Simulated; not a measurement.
**CH2BFO: molecular dynamics**

The plan is to follow the molecule's vibrations and see whether its bonds hold. The start is relaxed first. Runs: 40 steps of 4 fs at constant energy (fourth-order Milne integrator), with velocities drawn for 500 K; 250 steps of 0.25 fs at constant energy, with velocities drawn for 1000 K. SMILES of the start: FC1BO1.

Method: RKS B3LYP/def2-SVP.

## Step 1: Starting point

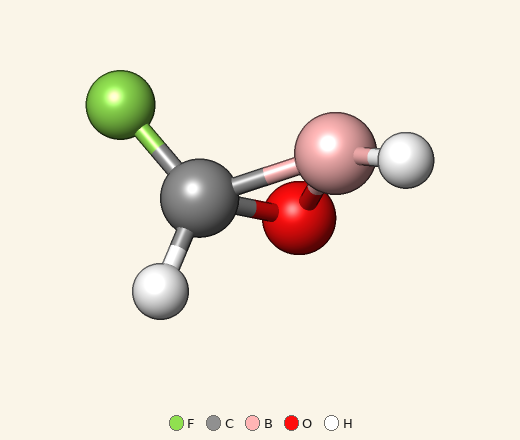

The starting structure, seen from a chosen angle (fluorine green, carbon grey, boron pink, oxygen red, hydrogen white).

Structure file:

```xyz
6

F    -1.4482    0.0088   -0.8986
C    -0.1909   -0.1847   -0.5394
B     0.1418    0.2855    0.9027
O     0.5746    0.9975   -0.3723
H     0.4148   -0.9758   -1.0580
H     0.5500   -0.1953    1.9195
```

## Step 2: Relaxing the start

Contents of input.yaml:

```yaml
crystal:
  periodic: [false, false, false]
  atoms:
    - { symbol: F, position_ang: [-1.4482, 0.0088, -0.8986] }
    - { symbol: C, position_ang: [-0.1909, -0.1847, -0.5394] }
    - { symbol: B, position_ang: [0.1418, 0.2855, 0.9027] }
    - { symbol: O, position_ang: [0.5746, 0.9975, -0.3723] }
    - { symbol: H, position_ang: [0.4148, -0.9758, -1.058] }
    - { symbol: H, position_ang: [0.55, -0.1953, 1.9195] }
basis:
  gaussian: { orbitals: def2-SVP }
hamiltonian:
  xc: b3lyp
relax:
  f_tol: 0.02
  max_steps: 40
scf:
  lower_state_search: "off"
```

Run with:

```console
$ dft run input.yaml --threads 1 --pin off --max-ram 2048MiB --backend cpu --events-out ev --progress --plain --runs-dir out
```

Standard output, cut to the lines that bear on the results:

```text
Warning: RAYON_NUM_THREADS=1 ignored (pool sized by the plan → 1); use --threads N
[...]
Functional definition: B3LYP
[...]
719 factors; integrals over basis functions are off by at most 2.6e-4 eV
[...]
mean field -6502.97481785 eV, -238.9799166812 hartree, gradient 6.0e-6 eV, S^2 0.000000; 0 other end points of the search recorded, 0 dependent functions left out
[...]
reference -6502.97499424 eV, -238.9799231634 hartree; 15, 15 occupied and 51, 51 virtual orbitals, 719 factors
relax step   1: F+E_penalty+E_count = -6502.97481785 eV  Δ(F+E_penalty+E_count) = +0.000e0 eV  max|allowed force component| = 4.760e0 eV/Å  Δτ_max = 0.0000 Å  (14 SCF iters, accepted)
[...]
relax step   7: F+E_penalty+E_count = -6504.13503742 eV  Δ(F+E_penalty+E_count) = -2.038e-5 eV  max|allowed force component| = 5.192e-2 eV/Å  Δτ_max = 0.0038 Å  (14 SCF iters, accepted)
[...]
relax step   8: F+E_penalty+E_count = -6504.13517382 eV  Δ(F+E_penalty+E_count) = -1.364e-4 eV  max|allowed force component| = 1.850e-2 eV/Å  Δτ_max = 0.0032 Å  (14 SCF iters, accepted)
Total energy: -6504.13535364 eV, -239.0225655850 hartree
Atom 0 at    -1.451075     0.011338    -0.931233 Å, force    -0.002413     0.004004     0.004351 eV/Å
Atom 1 at    -0.190230    -0.278614    -0.534430 Å, force     0.009276     0.003433    -0.005347 eV/Å
Atom 2 at     0.301282     0.106790     0.849596 Å, force    -0.000715    -0.010379     0.018497 eV/Å
Atom 3 at     0.583467     0.917016    -0.174983 Å, force    -0.004490     0.000550    -0.007605 eV/Å
Atom 4 at     0.315333    -0.900532    -1.282912 Å, force     0.000791    -0.002385    -0.002572 eV/Å
Atom 5 at     0.483323     0.080003     2.027862 Å, force    -0.002448     0.004777    -0.007325 eV/Å
Dipole moment:     0.179347    -0.248981     0.138903 e Å
Checks for a lower state left out: stability, starts, cluster_reference, orbital_swaps, neighbouring_geometries, increment
```

Run time: 14 s. Hardware: 1 thread of Arm Neoverse V1, shared host; peak memory 0.14 GiB.

Step by step:

```tsv
step	energy from step 1 (eV)	largest force component (eV/Å)
1	0.0000	4.7600
2	-0.8392	2.7699
3	-1.0210	3.5338
4	-1.0859	1.6725
5	-1.1587	0.1613
6	-1.1602	0.0817
7	-1.1602	0.0519
8	-1.1604	0.0185
```

Step 1 is the start.

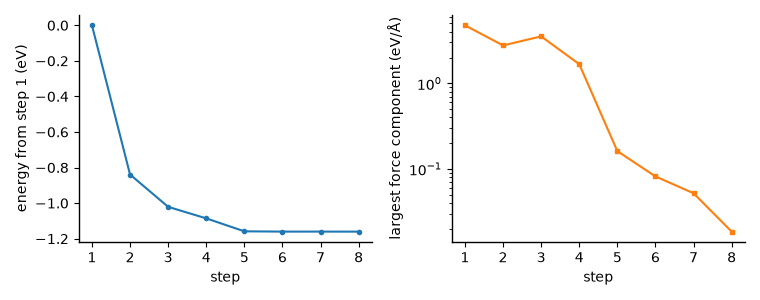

How energy and force went from step to step.

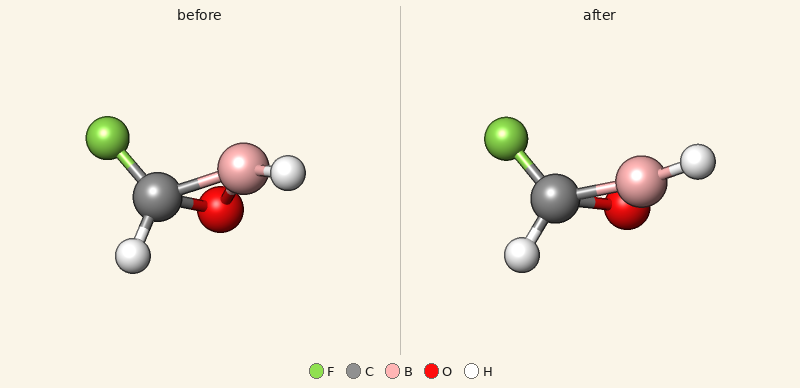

Before and after, at one scale.

After: Bond lengths: F1–C2 1.353 Å, C2–B3 1.518 Å, C2–O4 1.469 Å, B3–O4 1.336 Å, C2–H5 1.097 Å, B3–H6 1.193 Å. Angles: F1–C2–B3 121.0°, F1–C2–O4 112.8°, F1–C2–H5 110.5°, B3–C2–O4 53.1°, B3–C2–H5 128.1°, O4–C2–H5 112.7°, C2–B3–O4 61.5°, C2–B3–H6 160.8°, O4–B3–H6 137.6°, C2–O4–B3 65.3°.

## Step 3: Run 1

40 steps of 4 fs at constant energy (fourth-order milne integrator), with velocities drawn for 500 K, from the relaxed start.

Contents of input.yaml:

```yaml
crystal:
  periodic: [false, false, false]
  atoms:
    - { symbol: F, position_ang: [-1.451075, 0.011338, -0.931233] }
    - { symbol: C, position_ang: [-0.19023, -0.278614, -0.53443] }
    - { symbol: B, position_ang: [0.301282, 0.10679, 0.849596] }
    - { symbol: O, position_ang: [0.583467, 0.917016, -0.174983] }
    - { symbol: H, position_ang: [0.315333, -0.900532, -1.282912] }
    - { symbol: H, position_ang: [0.483323, 0.080003, 2.027862] }
basis:
  gaussian: { orbitals: def2-SVP }
hamiltonian:
  xc: b3lyp
md:
  timestep: 4.0
  n_steps: 40
  ensemble: nve_milne
  temperature: 500.0
  initial_velocities: maxwell_boltzmann
  seed: 865535
scf:
  lower_state_search: "off"
```

Run with:

```console
$ dft run input.yaml --threads 1 --pin off --max-ram 2048MiB --backend cpu --events-out ev --progress --plain --runs-dir out
```

Standard output, cut to the lines that bear on the results:

```text
Warning: RAYON_NUM_THREADS=1 ignored (pool sized by the plan → 1); use --threads N
[...]
[... 1 set-up line as earlier in the session ...]
[...]
720 factors; integrals over basis functions are off by at most 2.0e-4 eV
[...]
mean field -6504.13517472 eV, -239.0225590096 hartree, gradient 1.3e-6 eV, S^2 0.000000; 0 other end points of the search recorded, 0 dependent functions left out
[...]
reference -6504.13535477 eV, -239.0225656266 hartree; 15, 15 occupied and 51, 51 virtual orbitals, 720 factors
md step     0: t =     0.00 fs  T =   500.0 K  F+E_penalty+E_count = -6504.13517472 eV  E_kin = 0.258520 eV  conserved = -6503.87665472 eV  (14 SCF iters)
[...]
md step    10: t =    40.00 fs  T = 5553699.4 K  F+E_penalty+E_count = -6472.41967879 eV  E_kin = 2871.484690 eV  conserved = -3600.93498876 eV  (108 SCF iters)
[...]
md step    40: t =   160.00 fs  T = 5553575.5 K  F+E_penalty+E_count = -6469.50573346 eV  E_kin = 2871.420647 eV  conserved = -3598.08508694 eV  (160 SCF iters)
Total energy: -6469.50637238 eV, -237.7499739962 hartree
Atom 0 at     1.014453     0.141343     2.304201 Å, force    -0.081374    -0.035106    -0.012475 eV/Å
Atom 1 at   -46.178967    67.872641    96.870377 Å, force    -0.000005     0.000005     0.000002 eV/Å
Atom 2 at    -1.732215    11.699621    35.053271 Å, force     0.000182    -0.000870    -0.002402 eV/Å
Atom 3 at    -2.404211    -1.366857     1.692535 Å, force     0.081197     0.035970     0.014875 eV/Å
Atom 4 at   548.094834  -806.351554 -1156.116817 Å, force    -0.000000     0.000001     0.000001 eV/Å
Atom 5 at    23.449443   -97.061661  -461.211009 Å, force     0.000001    -0.000001    -0.000001 eV/Å
Dipole moment:   -13.851324    24.534871    46.440219 e Å
Checks for a lower state left out: stability, starts, cluster_reference, orbital_swaps, neighbouring_geometries, increment
```

It took 2.1 min on 1 thread of Arm Neoverse V1, shared host; peak memory 0.13 GiB.

## Step 4: The trajectory

The trajectory, every 3 steps (energies from step 0):

```tsv
time (fs)	T (K)	potential energy change (meV/atom)	total energy change (meV/atom)
0.0	500	0.0	0.00
12.0	17249	905.8	2349.13
24.0	29109332	3192.7	2511597.78
36.0	20397129	5019.3	1762664.79
48.0	20452445	5121.4	1767533.63
60.0	20451422	5284.7	1767608.84
72.0	20453581	5256.1	1767766.24
84.0	20448227	5497.5	1767546.31
96.0	20447019	5456.2	1767400.89
108.0	20450026	5042.5	1767246.34
120.0	20474989	5029.4	1769384.36
132.0	20453710	5644.2	1768165.44
144.0	20451496	5753.9	1768084.38
156.0	20451116	5772.3	1768070.00
160.0	5553575	5771.6	484298.59
```

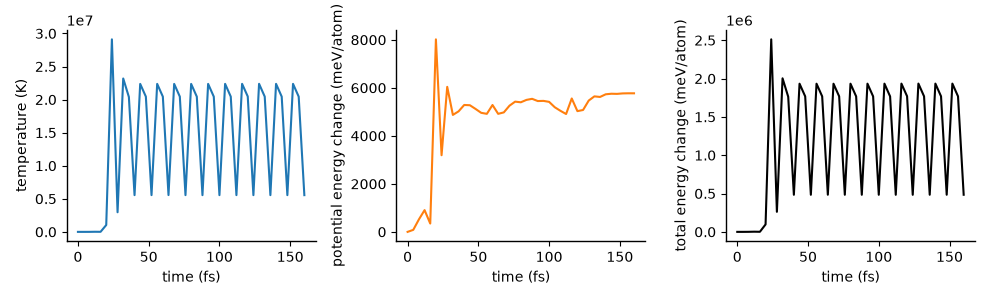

Traces against time; each panel has its own scale.

Bonds that form or break, judged by distance (formed within 1.15 times the sum of covalent radii and held on average over 12 fs, broken when stretched by half; pairs already stretched at the start don't count as bonds):

```tsv
time (fs)	bond	event
12.0	B3–H6	breaks
24.0	F1–C2	breaks
24.0	C2–B3	breaks
24.0	C2–O4	breaks
24.0	C2–H5	breaks
32.0	B3–O4	breaks
56.0	F1–O4	forms
72.0	F1–O4	breaks
112.0	F1–O4	forms
128.0	F1–O4	breaks
```

On run 1: The run blows up, reaching 29109332 K, so it describes no real motion.

## Step 5: Run 2

250 steps of 0.25 fs at constant energy, with velocities drawn for 1000 K, from the relaxed start.

input.yaml: that of step 3 with these lines changed.

```diff
@@ -14,8 +14,8 @@
 md:
-  timestep: 4.0
-  n_steps: 40
-  ensemble: nve_milne
-  temperature: 500.0
+  timestep: 0.25
+  n_steps: 250
+  ensemble: nve
+  temperature: 1000.0
   initial_velocities: maxwell_boltzmann
-  seed: 865535
+  seed: 483923
 scf:
```

Run with:

```console
$ dft run input.yaml --threads 1 --pin off --max-ram 2048MiB --backend cpu --events-out ev --progress --plain --runs-dir out
```

Standard output, cut to the lines that bear on the results:

```text
Warning: RAYON_NUM_THREADS=1 ignored (pool sized by the plan → 1); use --threads N
[...]
[... 1 set-up line as earlier in the session ...]
[...]
720 factors; integrals over basis functions are off by at most 2.0e-4 eV
[...]
mean field -6504.13517472 eV, -239.0225590096 hartree, gradient 1.3e-6 eV, S^2 0.000000; 0 other end points of the search recorded, 0 dependent functions left out
[...]
reference -6504.13535477 eV, -239.0225656266 hartree; 15, 15 occupied and 51, 51 virtual orbitals, 720 factors
md step     0: t =     0.00 fs  T =  1000.0 K  F+E_penalty+E_count = -6504.13517472 eV  E_kin = 0.517040 eV  conserved = -6503.61813472 eV  (14 SCF iters)
[...]
md step    18: t =     4.50 fs  T =   480.6 K  F+E_penalty+E_count = -6503.86621124 eV  E_kin = 0.248472 eV  conserved = -6503.61773964 eV  (21 SCF iters)
[...]
md step    36: t =     9.00 fs  T =   162.2 K  F+E_penalty+E_count = -6503.70140880 eV  E_kin = 0.083852 eV  conserved = -6503.61755661 eV  (15 SCF iters)
[...]
md step    54: t =    13.50 fs  T =   394.1 K  F+E_penalty+E_count = -6503.82142792 eV  E_kin = 0.203780 eV  conserved = -6503.61764765 eV  (22 SCF iters)
[...]
md step    72: t =    18.00 fs  T =   664.7 K  F+E_penalty+E_count = -6503.96160714 eV  E_kin = 0.343660 eV  conserved = -6503.61794681 eV  (22 SCF iters)
md step    73: t =    18.25 fs  T =   633.0 K  F+E_penalty+E_count = -6503.94512763 eV  E_kin = 0.327276 eV  conserved = -6503.61785202 eV  (22 SCF iters)
```

## Step 6: The output, continued: dynamics from the start

The log, continued, cut to the lines that bear on the results:

```text
md step    74: t =    18.50 fs  T =   600.7 K  F+E_penalty+E_count = -6503.92836185 eV  E_kin = 0.310608 eV  conserved = -6503.61775380 eV  (22 SCF iters)
[...]
md step    98: t =    24.50 fs  T =   330.1 K  F+E_penalty+E_count = -6503.78827129 eV  E_kin = 0.170665 eV  conserved = -6503.61760647 eV  (15 SCF iters)
[...]
md step   122: t =    30.50 fs  T =   439.8 K  F+E_penalty+E_count = -6503.84504387 eV  E_kin = 0.227383 eV  conserved = -6503.61766136 eV  (21 SCF iters)
[...]
md step   146: t =    36.50 fs  T =   434.7 K  F+E_penalty+E_count = -6503.84245893 eV  E_kin = 0.224735 eV  conserved = -6503.61772399 eV  (15 SCF iters)
[...]
md step   169: t =    42.25 fs  T =   610.5 K  F+E_penalty+E_count = -6503.93358957 eV  E_kin = 0.315676 eV  conserved = -6503.61791337 eV  (22 SCF iters)
md step   170: t =    42.50 fs  T =   630.9 K  F+E_penalty+E_count = -6503.94417389 eV  E_kin = 0.326219 eV  conserved = -6503.61795520 eV  (22 SCF iters)
```

## Step 7: More of the same log: dynamics from the start

Output, continued, cut to the lines that bear on the results:

```text
md step   171: t =    42.75 fs  T =   646.8 K  F+E_penalty+E_count = -6503.95242127 eV  E_kin = 0.334443 eV  conserved = -6503.61797832 eV  (22 SCF iters)
[...]
md step   191: t =    47.75 fs  T =   660.4 K  F+E_penalty+E_count = -6503.95928574 eV  E_kin = 0.341438 eV  conserved = -6503.61784793 eV  (22 SCF iters)
[...]
md step   211: t =    52.75 fs  T =   344.5 K  F+E_penalty+E_count = -6503.79594171 eV  E_kin = 0.178122 eV  conserved = -6503.61781929 eV  (21 SCF iters)
[...]
md step   231: t =    57.75 fs  T =   398.7 K  F+E_penalty+E_count = -6503.82384978 eV  E_kin = 0.206144 eV  conserved = -6503.61770580 eV  (14 SCF iters)
[...]
md step   249: t =    62.25 fs  T =   724.1 K  F+E_penalty+E_count = -6503.99213315 eV  E_kin = 0.374381 eV  conserved = -6503.61775176 eV  (21 SCF iters)
[...]
md step   250: t =    62.50 fs  T =   723.0 K  F+E_penalty+E_count = -6503.99161078 eV  E_kin = 0.373831 eV  conserved = -6503.61777973 eV  (21 SCF iters)
Total energy: -6503.99179006 eV, -239.0172897206 hartree
Atom 0 at    -1.462857     0.020466    -0.977553 Å, force     0.445122    -0.312293     0.459209 eV/Å
Atom 1 at    -0.230128    -0.317410    -0.517945 Å, force    -0.221453     2.193870     2.067020 eV/Å
Atom 2 at     0.358520     0.114071     0.881712 Å, force    -0.477432     0.107730    -1.232512 eV/Å
Atom 3 at     0.578191     0.931489    -0.159567 Å, force    -0.263028    -1.059902     0.157951 eV/Å
Atom 4 at     0.288965    -0.916941    -1.211318 Å, force     0.727845    -0.895140    -1.207063 eV/Å
Atom 5 at     0.677088     0.078851     2.043751 Å, force    -0.211054    -0.034265    -0.244604 eV/Å
Dipole moment:     0.170699    -0.274645     0.148344 e Å
Checks for a lower state left out: stability, starts, cluster_reference, orbital_swaps, neighbouring_geometries, increment
```

Wall time 5.1 min (1 thread of Arm Neoverse V1, shared host); peak memory 0.1 GiB.

## Step 8: Frames and traces

The trajectory, every 10 steps (energies from step 0):

```tsv
time (fs)	T (K)	potential energy change (meV/atom)	total energy change (meV/atom)
0.0	1000	0.0	0.00
2.5	673	28.3	0.07
5.0	465	46.1	0.05
7.5	212	68.0	0.07
10.0	293	61.0	0.03
12.5	387	52.9	0.06
15.0	538	39.9	0.06
17.5	715	24.6	0.01
20.0	522	41.3	0.07
22.5	492	43.8	0.04
25.0	336	57.3	0.09
27.5	520	41.4	0.02
30.0	423	49.8	0.09
32.5	526	40.9	0.02
35.0	368	54.6	0.09
37.5	530	40.6	0.04
40.0	502	43.0	0.08
42.5	631	31.8	0.03
45.0	603	34.3	0.07
47.5	646	30.6	0.05
50.0	596	34.9	0.04
52.5	352	55.9	0.06
55.0	225	66.9	0.07
57.5	357	55.5	0.08
60.0	729	23.4	0.02
62.5	723	23.9	0.06
```

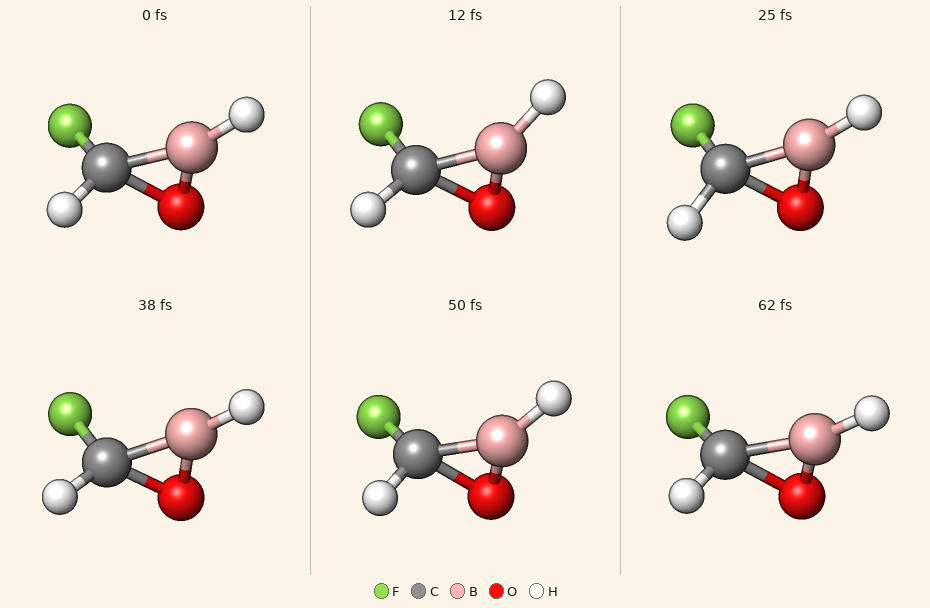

The system at six times, viewed from a chosen angle. Sticks join atoms within a bonding distance in each frame.

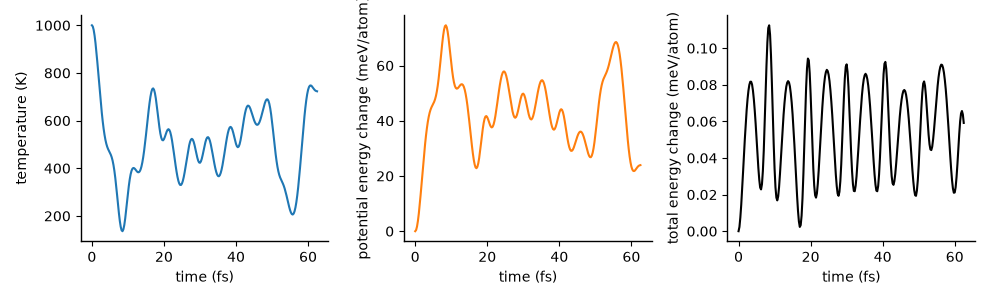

Traces against time; each panel has its own scale.

## Step 9: Frames from the trajectory

Positions (Å) and forces (eV/Å):

```xyz
6
time_fs=7.8 T=180 dE=0.4248
F    -1.477    0.021   -0.923    1.802   -0.443    0.721
C    -0.130   -0.307   -0.542   -3.182    2.165    1.216
B     0.325    0.089    0.833   -1.151    0.452    0.291
O     0.584    0.942   -0.169    0.351   -1.087   -0.586
H     0.168   -1.016   -1.239    1.593   -1.023   -1.772
H     0.138    0.133    2.009    0.587   -0.065    0.130
6
time_fs=15.5 T=608 dE=0.2027
F    -1.454    0.018   -0.896    0.670   -0.422   -0.241
C    -0.169   -0.303   -0.563    0.860   -0.187   -0.499
B     0.296    0.095    0.834   -0.899    0.580   -0.207
O     0.594    0.933   -0.180   -0.124   -0.878    0.329
H     0.397   -0.941   -1.339   -1.113    1.020    0.909
H     0.094    0.152    2.025    0.605   -0.112   -0.289
6
time_fs=23.5 T=386 dE=0.3180
F    -1.417    0.005   -0.878   -2.601    0.544   -1.244
C    -0.197   -0.281   -0.567    3.292   -1.014   -1.228
B     0.225    0.125    0.820    0.909   -0.510    0.683
O     0.601    0.898   -0.181   -0.177    1.232    0.219
H     0.429   -0.705   -1.442   -1.336   -0.212    1.366
H     0.351    0.115    1.999   -0.087   -0.040    0.203
6
time_fs=31.2 T=493 dE=0.2626
F    -1.443    0.005   -0.892   -0.260    0.367   -0.334
C    -0.135   -0.271   -0.575   -1.957    0.507    1.035
B     0.200    0.132    0.841    1.684   -0.778    0.195
O     0.602    0.899   -0.176   -0.200    0.584   -0.416
H     0.219   -0.852   -1.388    1.243   -0.780   -0.618
H     0.557    0.060    1.979   -0.510    0.100    0.139
6
time_fs=39.0 T=561 dE=0.2270
F    -1.478    0.014   -0.919    1.865   -0.420   -0.063
C    -0.128   -0.273   -0.573   -2.402    0.933    2.183
B     0.257    0.104    0.869    0.654    0.294   -1.208
O     0.595    0.920   -0.180   -0.243   -0.845    0.336
H     0.321   -1.023   -1.196    0.395   -0.069   -0.966
H     0.513    0.054    2.045   -0.270    0.107   -0.283
6
time_fs=47.0 T=616 dE=0.1989
F    -1.462    0.013   -0.949    0.632   -0.247    0.179
C    -0.209   -0.265   -0.510    1.403   -1.306   -1.317
B     0.347    0.088    0.845   -1.092    0.547    0.258
O     0.581    0.920   -0.175    0.222    0.128    0.145
H     0.436   -0.943   -1.191   -1.591    0.929    0.429
H     0.351    0.099    2.026    0.427   -0.050    0.306
6
time_fs=54.8 T=238 dE=0.3942
F    -1.434    0.007   -0.972   -2.518    0.919    0.630
C    -0.262   -0.281   -0.469    2.343   -1.042   -3.003
B     0.383    0.098    0.841   -1.189    0.029    1.408
O     0.575    0.921   -0.165    0.341    0.469   -0.242
H     0.192   -0.791   -1.370    0.558   -0.252    1.396
H     0.398    0.120    2.042    0.464   -0.124   -0.189
6
time_fs=62.5 T=723 dE=0.1436
F    -1.463    0.021   -0.978    0.445   -0.312    0.459
C    -0.230   -0.317   -0.518   -0.222    2.194    2.067
B     0.358    0.114    0.882   -0.477    0.108   -1.232
O     0.578    0.931   -0.160   -0.263   -1.060    0.158
H     0.289   -0.917   -1.211    0.728   -0.895   -1.207
H     0.677    0.079    2.044   -0.211   -0.034   -0.245
```

Reading of run 2. The temperature starts at 1000 K and averages 514 K in the second half, where it ranges from 206 to 748 K; a mean near half the start is what vibrations about a minimum give, since they share energy equally between motion and strain. The total energy strays from its start by at most 0.11 meV/atom, 0.3 % of the mean kinetic energy, so a step of 0.25 fs is short enough over this time. The bonding pattern survives the run.

## Step 10: Outcome

| quantity | value |
| --- | --- |
| relaxation of the start | 7 moves, 1.160 eV lower |
| run 1: length | 40 steps of 4 fs |
| run 1: temperature, first and last step | 500 and 5553575 K |
| run 1: temperature, second half | mean 16128515 K, from 5551068 to 22386756 K |
| run 1: potential energy, second half | +5469 meV/atom from this run's first step |
| run 1: largest change of the total energy | 2511597.78 meV/atom |
| run 1: bonds formed or broken | 10 |
| run 2: length | 250 steps of 0.25 fs |
| run 2: temperature, first and last step | 1000 and 723 K |
| run 2: temperature, second half | mean 514 K, from 206 to 748 K |
| run 2: potential energy, second half | +42 meV/atom from this run's first step |
| run 2: largest change of the total energy | 0.11 meV/atom |
| run 2: bonds formed or broken | 0 |

**Reading.** Mean temperatures of the second halves: none that means anything (unstable run), 514 K. Bonds changed in run 1 (an artefact of the unstable or too long step). A run of 62 fs with 6 atoms shows the motion but fixes no equilibrium value. The nuclei move classically, without zero-point motion, which matters most for hydrogen.
